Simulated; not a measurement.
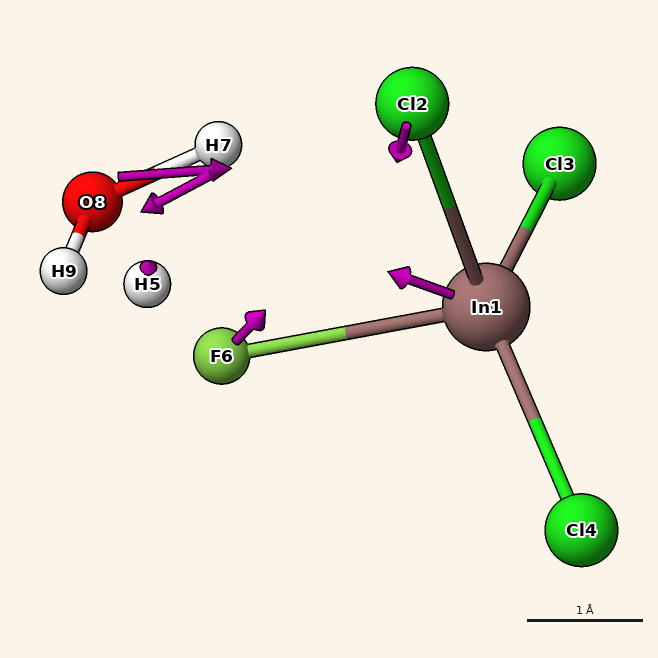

Arrows show the forces on the atoms, 0.3 Å of arrow for 1 eV/Å; forces under a tenth of the largest aren't drawn. Level of theory: PBE0-D4/def2-SVP.

> On which atom is the force largest, and how large is it?

On O8: 3.36 eV/Å.

> Which bond do the forces act along most?

H7–O8, now 1.269 Å: the forces pull its atoms together, so a first step downhill shortens it.

List the force components in the frame of the picture (x right, y up, z towards the viewer), in eV/Å.

```tsv
atom	Fx	Fy	Fz
In1	−1.90	0.68	0.97
Cl2	−0.29	−1.11	−1.29
Cl3	0.00	−0.01	0.02
Cl4	−0.01	0.02	−0.01
H5	0.02	0.32	0.45
F6	0.88	0.93	1.01
H7	−2.07	−1.10	−0.86
O8	3.34	0.25	−0.26
H9	0.03	0.02	−0.03
```

Time and hardware: the PBE0-D4/def2-SVP run behind this (9 atoms in its input) took 77 s of wall time on 4 threads of AMD EPYC 7R13. The host was shared with other jobs. The program was a development build.
